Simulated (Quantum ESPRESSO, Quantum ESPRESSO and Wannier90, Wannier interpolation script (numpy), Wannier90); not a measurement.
# 1T FeS2 monolayer: anomalous Hall and Nernst conductivities from Wannier functions

Wanted: a Wannier model of 1T FeS2 monolayer with spin–orbit coupling, checked against the run, and its Hall response.

Method: PBE, plane waves, spinors with spin–orbit coupling; Wannier interpolation, in Quantum ESPRESSO and Wannier90.

## Step 1: Starting point

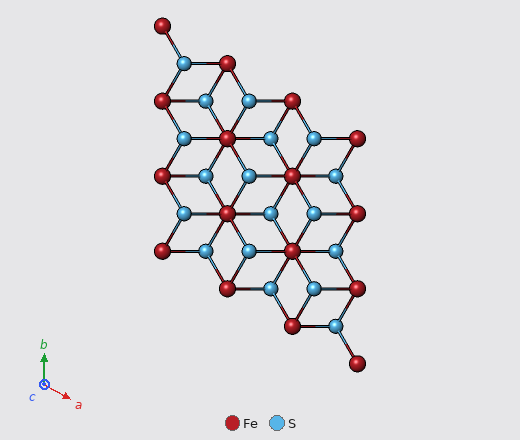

The starting structure, seen from above (iron red, sulfur blue). 3×3×1 cells are drawn. Some periodic images of atoms are drawn too.

The cell holds 3 atoms: 1 Fe and 2 S. Cell: a = 3.252 Å, b = 3.252 Å, c = 15.740 Å, α = 90.0°, β = 90.0°, γ = 120.0°. own sheet built from covalent radii, 13 A of vacuum; start for a relaxation. Vacuum lies along c.

 

## Step 2: Coarse relaxation

The built sheet is only a guess, so atoms and in-plane cell are relaxed first, cheaply: no spin–orbit coupling and a coarse mesh. The height of the cell is held.

Input file relax.in:

```
&control
  calculation = 'vc-relax', prefix = 'w', outdir = './tmp', pseudo_dir = './pseudo', forc_conv_thr = 2e-03, etot_conv_thr = 1e-5, nstep = 45
/
&system
  ibrav = 0, nat = 3, ntyp = 2
  ecutwfc = 81
  occupations = 'smearing', smearing = 'fd', degauss = 0.003675
  nspin = 2
  starting_magnetization(1) = 0.375
/
&electrons
  conv_thr = 1e-09, mixing_beta = 0.4, electron_maxstep = 100
/
&ions
/
&cell
  cell_dofree = '2Dxy', press_conv_thr = 2.0
/
CELL_PARAMETERS angstrom
 3.2516400000 0.0000000000 0.0000000000
 -1.6258200000 2.8160030000 0.0000000000
 0.0000000000 0.0000000000 15.7400000000
ATOMIC_SPECIES
 Fe 1.0 Fe.upf
 S 1.0 S.upf
ATOMIC_POSITIONS crystal
 Fe 0.0000000000 0.0000000000 0.5000000000
 S 0.3333333300 0.6666666700 0.5868811900
 S 0.6666666700 0.3333333300 0.4131188100
K_POINTS automatic
 6 6 1 0 0 0
```

Command:

```
> OMP_NUM_THREADS=1 mpirun -n 4 pw.x -nk 4 -in relax.in > relax.out
```

The program printed:

```text
[excerpt: banner, timings and solver notes left out]
Program PWSCF v.7.5 starts
     bravais-lattice index     =            0
     lattice parameter (alat)  =       6.1447  a.u.
     unit-cell volume          =     972.6059 (a.u.)^3
     number of atoms/cell      =            3
     number of atomic types    =            2
     number of electrons       =        28.00
     number of Kohn-Sham states=           18
[...]
General routines
     Parallel routines
=------------------------------------------------------------------------------=
   JOB DONE.
=------------------------------------------------------------------------------=
Note: The following floating-point exceptions are signalling: IEEE_DENORMAL
   JOB DONE.
=------------------------------------------------------------------------------=
Note: The following floating-point exceptions are signalling: IEEE_DENORMAL
[key lines of the parts left out:]
!    total energy              =    -294.89082857 Ry
total magnetization       =     1.83 Bohr mag/cell
the Fermi energy is    -0.2361 ev
convergence has been achieved in  17 iterations
```

It took 2.8 min on 4 MPI ranks of Intel Xeon Platinum 8488C (Sapphire Rapids), shared host.

Over 10 geometries the lattice constant goes from 3.252 to 3.195 Å and the thickness between the outer atoms from 2.74 to 2.67 Å; the total force ends at 0.0046 eV/Å.

## Step 3: Relaxation

A finer mesh and a tighter force limit finish the relaxation; a new start also renews the basis for the changed cell.

Input file relax.in:

```
&control
  calculation = 'vc-relax', prefix = 'w', outdir = './tmp', pseudo_dir = './pseudo', forc_conv_thr = 4e-04, etot_conv_thr = 1e-5, nstep = 45
/
&system
  ibrav = 0, nat = 3, ntyp = 2
  ecutwfc = 81
  occupations = 'smearing', smearing = 'fd', degauss = 0.003675
  nspin = 2
  starting_magnetization(1) = 0.375
/
&electrons
  conv_thr = 1e-09, mixing_beta = 0.4, electron_maxstep = 100
/
&ions
/
&cell
  cell_dofree = '2Dxy', press_conv_thr = 0.5
/
CELL_PARAMETERS angstrom
 3.1945591847 0.0000000000 0.0000000000
 -1.5972795923 2.7665694078 0.0000000000
 0.0000000000 0.0000000000 15.7400000000
ATOMIC_SPECIES
 Fe 1.0 Fe.upf
 S 1.0 S.upf
ATOMIC_POSITIONS crystal
 Fe 0.0000000000 -0.0000000000 0.5000000000
 S 0.3333333333 0.6666666667 0.5847051009
 S 0.6666666667 0.3333333333 0.4152948991
K_POINTS automatic
 8 8 1 0 0 0
```

The program printed:

```text
[excerpt: banner, timings and solver notes left out]
[banner, memory and clock lines left out]
     bravais-lattice index     =            0
     lattice parameter (alat)  =       6.0368  a.u.
     unit-cell volume          =     938.7584 (a.u.)^3
     number of atoms/cell      =            3
     number of atomic types    =            2
     number of electrons       =        28.00
[...]
0.00000000   0.00000000  -0.00002041            0.00        0.00       -3.00
     XML data file, charge density, pseudopotentials, collected wavefunctions
                                        0.00s GPU  (    1799 calls)
Note: The following floating-point exceptions are signalling: IEEE_DENORMAL
                                        0.00s GPU  (    1799 calls)
Note: The following floating-point exceptions are signalling: IEEE_DENORMAL
[key lines of the parts left out:]
!    total energy              =    -294.89134730 Ry
total magnetization       =     1.81 Bohr mag/cell
the Fermi energy is    -0.1675 ev
convergence has been achieved in  18 iterations
```

Elapsed: 2.6 min, on 4 MPI ranks; 10 min of CPU time.

Over 8 geometries the lattice constant goes from 3.195 to 3.187 Å and the thickness between the outer atoms from 2.67 to 2.67 Å; the total force ends at 0.0042 eV/Å.

## Step 4: The state with spin–orbit coupling

Without spin–orbit coupling the anomalous Hall conductivity of a collinear magnet vanishes, so the run uses two-component states. It also sets the energy scale for the windows of the Wannier step. With the coupling on, the direction of the moments lowers the symmetry and decides which components may be finite.

Starting order: parallel moments, majority spin along (0.00, 0.00, 1.00).

Input file scf.in:

```
&control
  calculation = 'scf', prefix = 'w', outdir = './tmp', pseudo_dir = './pseudo'
/
&system
  ibrav = 0, nat = 3, ntyp = 2
  ecutwfc = 77
  occupations = 'smearing', smearing = 'fd', degauss = 0.003675
  nbnd = 39
  noncolin = .true., lspinorb = .true.
  starting_magnetization(1) = 0.375, angle1(1) = 0.0000, angle2(1) = 0.0000
/
&electrons
  conv_thr = 1e-09, mixing_beta = 0.4, mixing_mode = 'plain', electron_maxstep = 100
/
CELL_PARAMETERS angstrom
 3.18667566 0.00000000 0.00000000
 -1.59333783 2.75974207 0.00000000
 0.00000000 0.00000000 15.74000000
ATOMIC_SPECIES
 Fe 1.0 Fe.upf
 S 1.0 S.upf
ATOMIC_POSITIONS crystal
 Fe 0.00000000 -0.00000000 0.50000000
 S 0.33333333 0.66666667 0.58487405
 S 0.66666667 0.33333333 0.41512595
K_POINTS automatic
 8 8 1 0 0 0
```

Command:

```
> OMP_NUM_THREADS=1 mpirun -n 4 pw.x -nk 4 -in scf.in > scf.out
```

The program printed:

```text
[excerpt: banner, timings and solver notes left out]
[banner, memory and clock lines left out]
     bravais-lattice index     =            0
     lattice parameter (alat)  =       6.0219  a.u.
     unit-cell volume          =     934.1308 (a.u.)^3
     number of atoms/cell      =            3
     number of atomic types    =            2
     number of electrons       =        28.00
     number of Kohn-Sham states=           39
     kinetic-energy cutoff     =      77.0000  Ry
     charge density cutoff     =     308.0000  Ry
     scf convergence threshold =      1.0E-09
     mixing beta               =       0.4000
     number of iterations used =            8  plain     mixing
     Exchange-correlation= PBE
                           (   1   4   3   4   0   0   0)
     Noncollinear calculation with spin-orbit
     celldm(1)=   6.021944  celldm(2)=   0.000000  celldm(3)=   0.000000
     celldm(4)=   0.000000  celldm(5)=   0.000000  celldm(6)=   0.000000
     crystal axes: (cart. coord. in units of alat)
               a(1) = (   1.000000   0.000000   0.000000 )
               a(2) = (  -0.500000   0.866025   0.000000 )
               a(3) = (   0.000000   0.000000   4.939317 )
     reciprocal axes: (cart. coord. in units 2 pi/alat)
               b(1) = (  1.000000  0.577350 -0.000000 )
               b(2) = (  0.000000  1.154701  0.000000 )
               b(3) = (  0.000000 -0.000000  0.202457 )
     PseudoPot. # 1 for Fe read from file:
     ./pseudo/Fe.upf
     Pseudo is Norm-conserving + core correction, Zval = 16.0
     Generated using ONCVPSP code by D. R. Hamann
     PseudoPot. # 2 for S  read from file:
     ./pseudo/S.upf
     Pseudo is Norm-conserving + core correction, Zval =  6.0
     Generated using ONCVPSP code by D. R. Hamann
     atomic species   valence    mass     pseudopotential
     Fe               16.00     1.00000     Fe( 1.00)
     S                 6.00     1.00000     S ( 1.00)
     12 Sym. Ops., with inversion, found
   Cartesian axes
     site n.     atom                  positions (alat units)
         1        Fe     tau(   1) = (   0.0000000   0.0000000   2.4696583  )
         2        S      tau(   2) = (  -0.0000000   0.5773503   2.8888781  )
         3        S      tau(   3) = (   0.5000000   0.2886751   2.0504385  )
     number of k points=    10  Fermi-Dirac smearing, width (Ry)=  0.0037
                       cart. coord. in units 2pi/alat
        k(    1) = (   0.0000000   0.0000000   0.0000000), wk =   0.0156250
[... cut ...]
    -2.0572  -1.9590  -1.8258  -1.1967  -0.2134   0.1883   1.3782   1.5709
     2.2128   2.2233   5.2834   5.5447   6.2304   6.2642   7.1288
          k = 0.1250 0.2165 0.0000 ( 10679 PWs)   bands (ev):
   -88.7345 -86.9589 -55.6479 -55.0080 -54.4260 -53.1370 -52.8324 -52.4574
   -14.5381 -14.4690 -13.1789 -13.1132  -5.4123  -5.2360  -5.0655  -4.6330
    -4.3620  -3.6385  -3.5559  -3.3332  -2.8723  -2.3312  -2.3053  -1.4367
    -1.3794  -1.0335  -0.7408  -0.6745   0.2558   0.3555   0.9852   1.1204
     1.6452   1.7494   5.5093   5.5571   5.8100   5.8662   7.0432
          k = 0.1250 0.3608 0.0000 ( 10644 PWs)   bands (ev):
   -88.7337 -86.9581 -55.6529 -55.0080 -54.4320 -53.1419 -52.8314 -52.4641
   -13.7862 -13.7184 -12.8532 -12.7748  -5.7235  -5.3157  -5.1179  -4.8381
    -4.6557  -4.1897  -4.1824  -3.5928  -3.5136  -2.8255  -2.4102  -2.2188
    -1.9176  -1.4462  -1.0706  -0.6538   0.1204   0.2842   0.6154   1.2765
     1.3234   1.9837   6.1614   6.2903   6.6614   6.7201   7.3327
          k = 0.1250 0.5052 0.0000 ( 10648 PWs)   bands (ev):
   -88.7333 -86.9576 -55.6565 -55.0080 -54.4364 -53.1455 -52.8308 -52.4690
   -13.0157 -12.9458 -12.6835 -12.5976  -6.5584  -6.2937  -5.5178  -5.3461
    -4.4042  -4.2352  -3.7856  -3.6498  -3.3758  -2.9798  -2.8964  -2.5901
    -2.1630  -1.9826  -1.5142  -0.6416  -0.1246   0.1905   0.8674   1.3441
     1.5842   2.1311   5.8257   6.0357   6.9598   7.0723   7.8268
          k = 0.2500 0.4330 0.0000 ( 10658 PWs)   bands (ev):
   -88.7333 -86.9576 -55.6565 -55.0080 -54.4364 -53.1454 -52.8307 -52.4691
   -13.0937 -13.0247 -12.6278 -12.5406  -5.8331  -5.7535  -5.5736  -5.4190
    -4.5874  -4.2540  -4.0965  -4.0557  -3.6523  -3.5530  -2.9856  -2.5513
    -2.1016  -1.8999  -1.2823  -0.3303  -0.0288   0.1643   0.2544   1.0494
     1.2818   2.0385   6.6724   6.6785   6.8298   6.8923   8.2529
          k = 0.2500 0.5774 0.0000 ( 10628 PWs)   bands (ev):
   -88.7330 -86.9574 -55.6579 -55.0079 -54.4382 -53.1468 -52.8304 -52.4711
   -12.6709 -12.6089 -12.5988 -12.5205  -6.1884  -5.9361  -5.6029  -5.3281
    -5.0714  -4.7503  -4.0756  -3.7974  -3.7625  -3.4243  -3.1721  -3.0183
    -2.2215  -1.7327  -1.5606  -0.3620   0.0443   0.1372   0.4800   0.9822
     1.2336   1.7554   6.3181   6.5762   7.5619   7.6807   7.6921
     the Fermi energy is    -0.1683 ev
!    total energy              =    -294.85402929 Ry
     estimated scf accuracy    <          7.5E-10 Ry
     smearing contrib. (-TS)   =      -0.00106877 Ry
     internal energy E=F+TS    =    -294.85296052 Ry
     The total energy is F=E-TS. E is the sum of the following terms:
     one-electron contribution =   -1100.33424905 Ry
     hartree contribution      =     551.74961088 Ry
     xc contribution           =     -48.15160309 Ry
     ewald contribution        =     301.88328073 Ry
     total magnetization       =     0.00    -0.00     1.81 Bohr mag/cell
     absolute magnetization    =     1.88 Bohr mag/cell
     convergence has been achieved in  15 iterations
     XML data file, charge density, pseudopotentials, collected wavefunctions
                                        0.00s GPU  (     214 calls)
                                        0.00s GPU  (     214 calls)
```

It took 66 s on 4 MPI ranks.

This step gave:

| Property | Result |
| --- | --- |
| Fermi energy | -0.1683 eV |
| magnetization | 0, 0, 1.81 μB |
| absolute magnetization | 1.88 μB |

Spin moment in the sphere by atom:

| atom | x (μB) | y (μB) | z (μB) | size |
| --- | --- | --- | --- | --- |
| Fe1 | 0.00 | 0.00 | 1.65 | 1.65 |
| S2 | 0.00 | 0.00 | 0.03 | 0.03 |
| S3 | 0.00 | 0.00 | 0.03 | 0.03 |

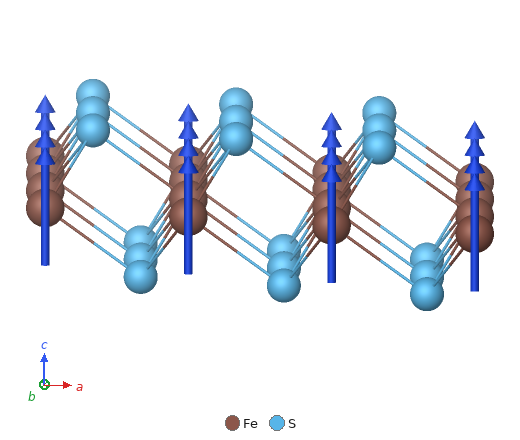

Spin moment in the sphere as arrows, the longest 1.65 μB. 3×3×1 cells are drawn. Some periodic images of atoms are drawn too.

The run ends ferromagnetic, in the typed pattern.

## Step 5: States along a path

A path that lies mostly off the mesh serves as the test of the interpolation.

Input file bands.in:

```
&control
  calculation = 'bands', prefix = 'w', outdir = './tmp', pseudo_dir = './pseudo', verbosity = 'low'
/
&system
  ibrav = 0, nat = 3, ntyp = 2
  ecutwfc = 77
  occupations = 'smearing', smearing = 'fd', degauss = 0.003675
  nbnd = 39
  noncolin = .true., lspinorb = .true.
  starting_magnetization(1) = 0.375, angle1(1) = 0.0000, angle2(1) = 0.0000
/
&electrons
  conv_thr = 1e-09, mixing_beta = 0.4, mixing_mode = 'plain', electron_maxstep = 100, diago_full_acc = .true.
/
CELL_PARAMETERS angstrom
 3.18667566 0.00000000 0.00000000
 -1.59333783 2.75974207 0.00000000
 0.00000000 0.00000000 15.74000000
ATOMIC_SPECIES
 Fe 1.0 Fe.upf
 S 1.0 S.upf
ATOMIC_POSITIONS crystal
 Fe 0.00000000 -0.00000000 0.50000000
 S 0.33333333 0.66666667 0.58487405
 S 0.66666667 0.33333333 0.41512595
K_POINTS crystal_b
4
 0.00000000 0.00000000 0.00000000 10
 0.50000000 -0.00000000 0.00000000 10
 0.33333333 0.33333333 0.00000000 10
 0.00000000 0.00000000 0.00000000 10
```

Command:

```
> OMP_NUM_THREADS=1 mpirun -n 4 pw.x -nk 4 -in bands.in > bands.out
```

The program printed:

```text
[excerpt: banner, timings and solver notes left out]
[banner, memory and clock lines left out]
     bravais-lattice index     =            0
     lattice parameter (alat)  =       6.0219  a.u.
     unit-cell volume          =     934.1308 (a.u.)^3
     number of atoms/cell      =            3
     number of atomic types    =            2
     number of electrons       =        28.00
     number of Kohn-Sham states=           39
     kinetic-energy cutoff     =      77.0000  Ry
     charge density cutoff     =     308.0000  Ry
     Exchange-correlation= PBE
[...]
2.4171   2.5638   4.6687   4.7193   5.1170   5.1370   6.2062
          k = 0.0000 0.0000 0.0000 ( 10745 PWs)   bands (ev):
   -88.7354 -86.9599 -55.6425 -55.0082 -54.4193 -53.1316 -52.8336 -52.4499
   -15.1966 -15.1256 -13.5231 -13.4685  -6.0586  -5.7163  -4.5240  -4.4902
    -3.5876  -3.5872  -2.7760  -2.7578  -1.9911  -1.9748  -1.9198  -1.0695
    -1.0688  -0.3349  -0.0395   0.0450   0.0488   0.1330   1.9474   1.9812
     2.6177   2.6337   4.5984   4.6488   5.0574   5.0748   6.1326
     XML data file, pseudopotentials, collected wavefunctions
                                        0.00s GPU  (     656 calls)
                                        0.00s GPU  (     656 calls)
```

Elapsed: 1.8 min, on 4 MPI ranks.

## Step 6: States on the Wannier mesh

This interface needs every point of a uniform mesh, without symmetry, and many empty states for the outer window.

Input file nscf.in:

```
&control
  calculation = 'nscf', prefix = 'w', outdir = './tmp', pseudo_dir = './pseudo', verbosity = 'low'
/
&system
  ibrav = 0, nat = 3, ntyp = 2
  ecutwfc = 77
  occupations = 'smearing', smearing = 'fd', degauss = 0.003675
  nbnd = 102
  noncolin = .true., lspinorb = .true.
  starting_magnetization(1) = 0.375, angle1(1) = 0.0000, angle2(1) = 0.0000
  nosym = .true., noinv = .true.
/
&electrons
  conv_thr = 1e-09, mixing_beta = 0.4, mixing_mode = 'plain', electron_maxstep = 100, diago_full_acc = .true.
/
CELL_PARAMETERS angstrom
 3.18667566 0.00000000 0.00000000
 -1.59333783 2.75974207 0.00000000
 0.00000000 0.00000000 15.74000000
ATOMIC_SPECIES
 Fe 1.0 Fe.upf
 S 1.0 S.upf
ATOMIC_POSITIONS crystal
 Fe 0.00000000 -0.00000000 0.50000000
 S 0.33333333 0.66666667 0.58487405
 S 0.66666667 0.33333333 0.41512595
K_POINTS crystal
25
 0.0000000000 0.0000000000 0.0000000000 0.04000000
 0.0000000000 0.2000000000 0.0000000000 0.04000000
 0.0000000000 0.4000000000 0.0000000000 0.04000000
 ... (the rest of the uniform mesh)
```

Command:

```
> OMP_NUM_THREADS=1 mpirun -n 4 pw.x -nk 4 -in nscf.in > nscf.out
```

The program printed:

```text
[excerpt: banner, timings and solver notes left out]
[banner, memory and clock lines left out]
     bravais-lattice index     =            0
     lattice parameter (alat)  =       6.0219  a.u.
     unit-cell volume          =     934.1308 (a.u.)^3
     number of atoms/cell      =            3
     number of atomic types    =            2
     number of electrons       =        28.00
     number of Kohn-Sham states=          102
     kinetic-energy cutoff     =      77.0000  Ry
     charge density cutoff     =     308.0000  Ry
[...]
15.3517  15.3937  15.4037  15.4392  15.7001  15.7532  15.9917  16.0351
    16.1683  16.2180  16.4898  16.5440  17.1046  17.1300  17.3780  17.4685
    18.5576  18.5879  18.7060  18.7474  20.0007  20.0833  20.1818  20.2019
    20.2596  20.2693  20.3489  20.4330  21.6936  21.8830  21.9995  22.0791
    22.2124  22.2678  23.4373  23.5650  23.6824  23.7654
     the Fermi energy is    -0.1492 ev
     (compare with:    -0.1683 eV, computed in scf)
     XML data file, pseudopotentials, collected wavefunctions
                                        0.00s GPU  (     504 calls)
                                        0.00s GPU  (     504 calls)
```

Run time: 5.1 min. Hardware: 4 MPI ranks.

## Step 7: The interface to Wannier90

Overlaps between neighbouring points give spreads and the position operator; the spin matrices serve the spin current.

Input file pw2wan.in:

```
&inputpp
  outdir = './tmp', prefix = 'w', seedname = 'w'
  write_mmn = .true., write_amn = .true., write_spn = .true., spn_formatted = .true.
/
```

Command:

```
> OMP_NUM_THREADS=1 mpirun -n 4 pw2wannier90.x -in pw2wan.in > pw2wannier90.out
```

The program printed:

```text
[excerpt: banner, timings and solver notes left out]
[banner, memory and clock lines left out]
     Reading nscf_save data
     ./tmp/w.save/
     IMPORTANT: XC functional enforced from input :
     Exchange-correlation= PBE
                           (   1   4   3   4   0   0   0)
     Any further DFT definition will be discarded
     Please, verify this is what you really want
     Reading collected, re-writing distributed wavefunctions
      Spin CASE ( non-collinear )
  Wannier mode is: standalone
  -----------------
  *** Reading nnkp
  -----------------
[...]
0.000000    0.000000    2.469658  2  1  1    1.000000
[... cut ...]
  *** Compute  A projections
  Number of local k points =       25
  AMN calculated
  ---------------
  *** Compute  M
  ---------------
  Number of local k points =       25
  MMN calculated
  ------------------
  *** Compute  Spin
  ------------------
  Number of local k points =       25
  SPIN calculated
  *** Orbital terms are not computed
  *** SHC terms are not computed
  ----------------
  *** Write bands
  ----------------
  *** Plot info is not printed
  *** Parity info is not printed
  ------------
  *** Stop pp
  ------------
     Internal routines:
     Internal routines:
```

Wall time 34 s (4 MPI ranks); 2.2 min of CPU time.

(Continued in part 2 of 2.)

[Logs and program files are shortened in this print: banners, set-up blocks, solver, clock and traceback lines can be left out without a mark of their own.]

[Logs are printed without paths, hosts, clocks, repeated set-up lines and the standing remarks that a program may print on its own settings, such as how far it seeks lower states.]

[Hosts, paths, dates, database ids (printed as entryN), source tags and the programs' standing remarks are cut or masked in the printed files.]

[Where a cell is said to come from a database of computed structures, the database is the Materials Project.]

[Lattice constants of own cells that a recipe calls measured were typed without a cited source.]
